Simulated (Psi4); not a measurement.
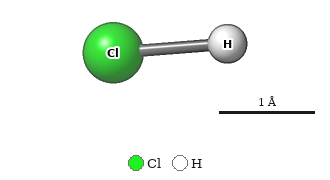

Figure 1. The input geometry (ball-and-stick view, seen at a tilt). Bond lengths as drawn: Cl–H 1.28 Å.

# Geometry relaxation, with input and output: HCl

The run: geometry relaxation of HCl, SMILES Cl. Method and program: B3LYP/6-31G*, RKS, dispersion D3(BJ) (Psi4 1.11).

The geometry comes from this level: PBE0-D4/def2-TZVP.

Log:
```
gradient() will perform analytic gradient computation.

   => Loading Basis Set <=

    Name: 6-31G*
    Role: ORBITAL
    Keyword: BASIS

   => B3LYP-D3(BJ): Empirical Dispersion <=

        s6 =       1.000000
        s8 =       1.988900
        a1 =       0.398100
        a2 =       4.421100

         ---------------------------------------------------------
                                   SCF
                              RKS Reference
                        1 Threads,   1525 MiB Core
         ---------------------------------------------------------

  ==> Geometry <==

    Molecular point group: c1
    Full point group: C_inf_v

    Geometry (in Angstrom), charge = 0, multiplicity = 1:

       Center              X                  Y                   Z               Mass
    ------------   -----------------  -----------------  -----------------  -----------------
         CL           0.030846745765    -0.010084513055     0.015864040652    34.968852682000
         H           -1.070300175022     0.349905827018    -0.550440089065     1.007825032230

  Running in c1 symmetry.

  Rotational constants: A = ************  B =     10.34919  C =     10.34919 [cm^-1]
  Rotational constants: A = ************  B = 310260.88398  C = 310260.88398 [MHz]
  Nuclear repulsion =    6.976341018361215

  Charge       = 0
  Multiplicity = 1
  Electrons    = 18
  Nalpha       = 9
  Nbeta        = 9

  ==> Algorithm <==

  SCF Algorithm Type is DF.
  DIIS enabled.
  MOM disabled.
  Fractional occupation disabled.
  Guess Type is SAD.
  Energy threshold   = 1.00e-08
  Density threshold  = 1.00e-08
  Integral threshold = 1.00e-12

  ==> Primary Basis <==

  Basis Set: 6-31G*
    Blend: 6-31G*
    Number of shells: 10
    Number of basis functions: 21
    Number of Cartesian functions: 21
    Spherical Harmonics?: false
    Max angular momentum: 2

  ==> DFT Potential <==

   => LibXC <=

    Version 7.1.2

   => Composite Functional: B3LYP-D3BJ2B <=

    B3LYP-d3bj2b Hyb-GGA Exchange-Correlation Functional

    Deriv               =              1
    GGA                 =           TRUE
    Meta                =          FALSE

    Exchange Hybrid     =           TRUE
    MP2 Hybrid          =          FALSE

   => Exchange Functionals <=

    0.0800   Slater exchange
    0.7200         Becke 88

   => Exact (HF) Exchange <=

    0.2000               HF

   => Correlation Functionals <=

    0.1900   Vosko, Wilk & Nusair (VWN5_RPA)
    0.8100   Lee, Yang & Parr

   => LibXC Density Thresholds  <==

    XC_HYB_GGA_XC_B3LYP:  1.00E-15

   => Molecular Quadrature <=

    Radial Scheme          =       TREUTLER
    Pruning Scheme         =           NONE
    Nuclear Scheme         =       TREUTLER

    Blocking Scheme        =         OCTREE
    BS radius alpha        =              1
    Pruning alpha          =              1
    Radial Points          =             75
    Spherical Points       =            302
    Total Points           =          42315
    Total Blocks           =            383
    Max Points             =            256
    Max Functions          =             21
    Weights Tolerance      =       1.00E-15

   => Loading Basis Set <=

    Name: (6-31G* AUX)
    Role: JKFIT
    Keyword: DF_BASIS_SCF

  ==> Integral Setup <==

  DFHelper Memory: AOs need 0.001 GiB; user supplied 1.093 GiB.
  SCF_SUBTYPE=INCORE selected. In-core MEM_DF algorithm will be used.
  Using in-core AOs.

  ==> MemDFJK: Density-Fitted J/K Matrices <==

    J tasked:                   Yes
    K tasked:                   Yes
    wK tasked:                   No
    Memory [MiB]:              1119
    Algorithm:                 Core
    Schwarz Cutoff:           1E-12
    Mask sparsity (%):       0.0000
    Fitting Condition:        1E-10

   => Auxiliary Basis Set <=

  Basis Set: (6-31G* AUX)
    Blend: CC-PVDZ-JKFIT
    Number of shells: 45
    Number of basis functions: 155
    Number of Cartesian functions: 155
    Spherical Harmonics?: false
    Max angular momentum: 3

  Cached 100.0% of DFT collocation blocks in 0.024 [GiB].

  Minimum eigenvalue in the overlap matrix is 1.9688089785E-02.
  Reciprocal condition number of the overlap matrix is 4.9274004006E-03.
    Using symmetric orthogonalization.

  ==> Pre-Iterations <==

  SCF Guess: Superposition of Atomic Densities via on-the-fly atomic UHF (no occupation information).

   -------------------------
    Irrep   Nso     Nmo
   -------------------------
     A         21      21
   -------------------------
    Total      21      21
   -------------------------

  ==> Iterations <==

                           Total Energy        Delta E     RMS |[F,P]|

   @DF-RKS iter SAD:  -460.70760944526529   -4.60708e+02   0.00000e+00
   @DF-RKS iter   1:  -460.77125697851011   -6.36475e-02   9.71400e-03 DIIS/ADIIS
   @DF-RKS iter   2:  -460.77473137650270   -3.47440e-03   9.32980e-03 DIIS/ADIIS
   @DF-RKS iter   3:  -460.79625856658760   -2.15272e-02   1.81304e-04 DIIS/ADIIS
   @DF-RKS iter   4:  -460.79626454472026   -5.97813e-06   7.22260e-05 DIIS
   @DF-RKS iter   5:  -460.79626583663406   -1.29191e-06   3.94016e-06 DIIS
   @DF-RKS iter   6:  -460.79626584054813   -3.91407e-09   3.03064e-07 DIIS
   @DF-RKS iter   7:  -460.79626584057769   -2.95586e-11   2.21217e-08 DIIS
   @DF-RKS iter   8:  -460.79626584057814   -4.54747e-13   1.21977e-09 DIIS
  Energy and wave function converged.

  ==> Post-Iterations <==

   Electrons on quadrature grid:
      Ntotal   =   17.9999999641 ; deviation = -3.588e-08

    Orbital Energies [Eh]
    ---------------------

    Doubly Occupied:

       1A   -101.555836     2A     -9.473710     3A     -7.237953
       4A     -7.227431     5A     -7.227431     6A     -0.849177
       7A     -0.476263     8A     -0.331471     9A     -0.331471

    Virtual:

      10A      0.010073    11A      0.369673    12A      0.405696
      13A      0.436609    14A      0.436609    15A      0.682632
      16A      0.833949    17A      0.833949    18A      0.864523
      19A      0.864523    20A      1.174725    21A      4.203302

    Final Occupation by Irrep:
              A
    DOCC [     9 ]
    NA   [     9 ]
    NB   [     9 ]

  @DF-RKS Final Energy:  -460.79626584057814

   => Energetics <=

    Nuclear Repulsion Energy =              6.9763410183612153
    One-Electron Energy =                -649.7553396679255684
    Two-Electron Energy =                 205.0147705662555495
    DFT Exchange-Correlation Energy =     -23.0314757696434356
    Empirical Dispersion Energy =          -0.0005619876259279
    VV10 Nonlocal Energy =                  0.0000000000000000
    Total Energy =                       -460.7962658405781440

Computation Completed

Properties will be evaluated at   0.000000,   0.000000,   0.000000 [a0]

Properties computed using the SCF density matrix

 Multipole Moments:

 ------------------------------------------------------------------------------------
     Multipole            Electronic (a.u.)      Nuclear  (a.u.)        Total (a.u.)
 ------------------------------------------------------------------------------------

 L = 1.  Multiply by 2.5417464519 to convert [e a0] to [Debye]
 Dipole X            :          0.5383576           -1.0316119           -0.4932543
 Dipole Y            :         -0.1760015            0.3372577            0.1612562
 Dipole Z            :          0.2768696           -0.5305433           -0.2536736
 Magnitude           :                                                    0.5776276

 ------------------------------------------------------------------------------------

	total time  =          1 seconds =       0.02 minutes

         ------------------------------------------------------------
                                   SCF GRAD
         ------------------------------------------------------------

  ==> Geometry <==

    Molecular point group: c1
    Full point group: C_inf_v

    Geometry (in Angstrom), charge = 0, multiplicity = 1:

       Center              X                  Y                   Z               Mass
    ------------   -----------------  -----------------  -----------------  -----------------
         CL           0.030846745765    -0.010084513055     0.015864040652    34.968852682000
         H           -1.070300175022     0.349905827018    -0.550440089065     1.007825032230

  Nuclear repulsion =    6.976341018361215

  ==> Basis Set <==

  Basis Set: 6-31G*
    Blend: 6-31G*
    Number of shells: 10
    Number of basis functions: 21
    Number of Cartesian functions: 21
    Spherical Harmonics?: false
    Max angular momentum: 2

  ==> DFJKGrad: Density-Fitted SCF Gradients <==

    Gradient:                    1
    J tasked:                  Yes
    K tasked:                  Yes
    wK tasked:                  No
    Integrals threads:           1
    Memory [MiB]:             1144
    Schwarz Cutoff:          1E-12
    Fitting Condition:       1E-10

   => Auxiliary Basis Set <=

  Basis Set: (6-31G* AUX)
    Blend: CC-PVDZ-JKFIT
    Number of shells: 45
    Number of basis functions: 155
    Number of Cartesian functions: 155
    Spherical Harmonics?: false
    Max angular momentum: 3

  ==> DFT Potential <==

   => LibXC <=

    Version 7.1.2

   => Composite Functional: B3LYP-D3BJ2B <=

    B3LYP-d3bj2b Hyb-GGA Exchange-Correlation Functional

    Deriv               =              1
    GGA                 =           TRUE
    Meta                =          FALSE

    Exchange Hybrid     =           TRUE
    MP2 Hybrid          =          FALSE

   => Exchange Functionals <=

    0.0800   Slater exchange
    0.7200         Becke 88

   => Exact (HF) Exchange <=

    0.2000               HF

   => Correlation Functionals <=

    0.1900   Vosko, Wilk & Nusair (VWN5_RPA)
    0.8100   Lee, Yang & Parr

   => LibXC Density Thresholds  <==

    XC_HYB_GGA_XC_B3LYP:  1.00E-15

   => Molecular Quadrature <=

    Radial Scheme          =       TREUTLER
    Pruning Scheme         =           NONE
    Nuclear Scheme         =       TREUTLER

    Blocking Scheme        =         OCTREE
    BS radius alpha        =              1
    Pruning alpha          =              1
    Radial Points          =             75
    Spherical Points       =            302
    Total Points           =          42315
    Total Blocks           =            383
    Max Points             =            256
    Max Functions          =             21
    Weights Tolerance      =       1.00E-15

  -Total Gradient:
     Atom            X                  Y                   Z
    ------   -----------------  -----------------  -----------------
       1       -0.000013560476     0.000004433029    -0.000006974354
       2        0.000014429735    -0.000004717210     0.000007421401

	total time  =          0 seconds =       0.00 minutes
```

Standard output:
```
Step     Time          Energy          fmax
BFGS:    0 00:49:06   -12538.903236        0.344681
BFGS:    1 00:49:07   -12538.905056        0.027833
BFGS:    2 00:49:08   -12538.905068        0.000869
converged: True
Cl     0.550573    -0.179995     0.283152
H     -0.550574     0.179995    -0.283152
```

Trajectory as extended XYZ (Å, eV, eV/Å), 3 frames, from step=0 to step=2:
```
2
Properties=species:S:1:pos:R:3:forces:R:3 step=0 energy=-12538.90334
Cl    0.5460   -0.1785    0.2808    0.2943  -0.0962   0.1514
H    -0.5460    0.1785   -0.2808   -0.2943   0.0962  -0.1514
2
Properties=species:S:1:pos:R:3:forces:R:3 step=1 energy=-12538.90516
Cl    0.5462   -0.1786    0.2809    0.0237  -0.0078   0.0122
H    -0.5542    0.1812   -0.2850   -0.0238   0.0078  -0.0122
2
Properties=species:S:1:pos:R:3:forces:R:3 step=2 energy=-12538.90517
Cl    0.5463   -0.1786    0.2809    0.0007  -0.0002   0.0004
H    -0.5549    0.1814   -0.2854   -0.0007   0.0002  -0.0004
```

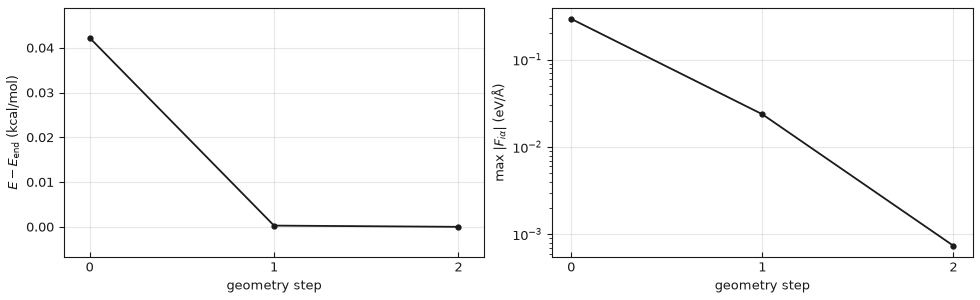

Figure 2. Progress of the relaxation, step by step (steps are counted from 0). The largest moves after the best rigid fit, 0.005 Å, are those of Cl1 and H2. By element the largest moves are Cl 0.005 Å, H 0.005 Å. Distances before and after: Cl1–H2 1.279 → 1.290 Å. After 2 geometry steps the energy has fallen by 0.04 kcal/mol. The largest force component goes from 0.29 to 0.00074 eV/Å. (Atoms are counted from 1 in the order of the input.)

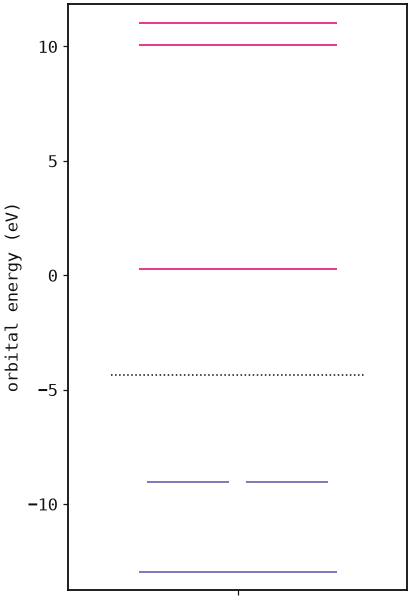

Figure 3. Orbital energies near the frontier; the dotted line parts filled from empty levels, and levels within 0.02 eV of each other stand side by side. Highest filled −9.02 eV, lowest empty 0.27 eV, 9.29 eV apart.

This output came from the following input.

Input (clh_ase.py):
```python
import numpy as np
from ase.calculators.psi4 import Psi4
from ase import Atoms
from ase.optimize import BFGS

atoms = Atoms(['Cl', 'H'], positions=[
    [0.546000, -0.178500, 0.280800],
    [-0.546000, 0.178500, -0.280800],
])
calc = Psi4(atoms=atoms, method='b3lyp-d3bj', basis='6-31G*', memory='1600MB', num_threads=1, charge=0, multiplicity=1, label='clh')
atoms.calc = calc

opt = BFGS(atoms)
done = opt.run(fmax=0.02, steps=40)
print('converged:', done)
for s, p in zip(atoms.symbols, atoms.positions):
    print(f'{s:2s} {p[0]:12.6f} {p[1]:12.6f} {p[2]:12.6f}')
```

Run as:
```bash
python clh_ase.py
```

Results in brief:

```tsv
quantity	value
outcome	converged
total energy	−460.796266 hartree
dispersion energy	−0.000562 hartree
basis functions	21
HOMO	−9.02 eV
LUMO	0.27 eV
dipole moment	1.47 D
hardware	1 thread of AMD EPYC (Zen 3), 128 GiB of memory available, shared host
wall time	7.2 s
peak memory	0.25 GiB
```
